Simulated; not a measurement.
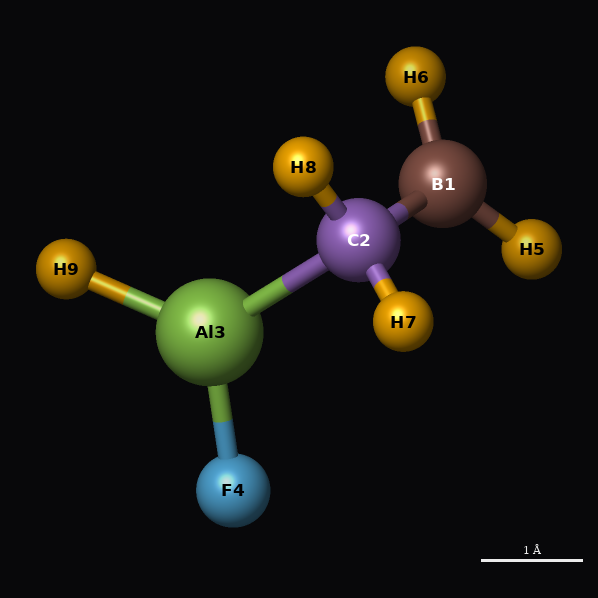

The view is orthographic, and the bar gives the scale. The geometry was computed by an optimisation with PBE0-D4/def2-TZVP. No frequency run is at hand to confirm it as a minimum.

Reconstruct the coordinates (Å) as seen: x to the right, y up, z towards the viewer, origin at the mean of the atomic positions.

```xyz
9
CH5AlBF
B    1.12   0.74  -0.39
C    0.29   0.19   0.74
Al  -1.19  -0.73  -0.18
F   -0.95  -2.29  -0.64
H    2.01   0.10  -0.88
H    0.85   1.81  -0.88
H    0.73  -0.62   1.33
H   -0.26   0.91   1.35
H   -2.61  -0.10  -0.43
```

Time and hardware: the PBE0-D4/def2-TZVP relaxation behind this (9 atoms in its input) took 47 s of wall time on 2 threads of Arm Neoverse V2. The host was shared, so the time is rough. The program was a development build.
